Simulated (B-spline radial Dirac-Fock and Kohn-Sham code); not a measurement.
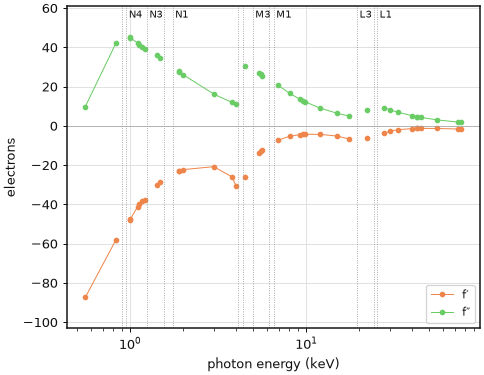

Figure. Anomalous X-ray scattering factors f′ and f″ against photon energy at the marked points (none within 2.5 % of an edge; lines break at edges), with edges marked. The figure is for neutral Bk. Level of theory: a dispersion relation over the photoeffect in a Dirac–Hartree–Slater potential, tabulated edges, no fine structure; calculated with a B-spline radial atomic code.

Edges in the range: L1 25.26 keV, L2 24.37 keV, L3 19.43 keV, M1 6.545 keV, M2 6.138 keV, M3 4.976 keV, M4 4.353 keV, M5 4.127 keV, N1 1.748 keV, N2 1.558 keV, N3 1.249 keV, N4 955.0 eV, N5 898.0 eV. f″ steps up at an edge and f′ dips there, most visibly at the strong ones. At Cu Kα (8.048 keV) f′ = −5.22 and f″ = 16.6. At Mo Kα (17.48 keV) f′ = −6.63 and f″ = 5.06. At Cr Kα (5.415 keV) f′ = −13.6 and f″ = 27.1.
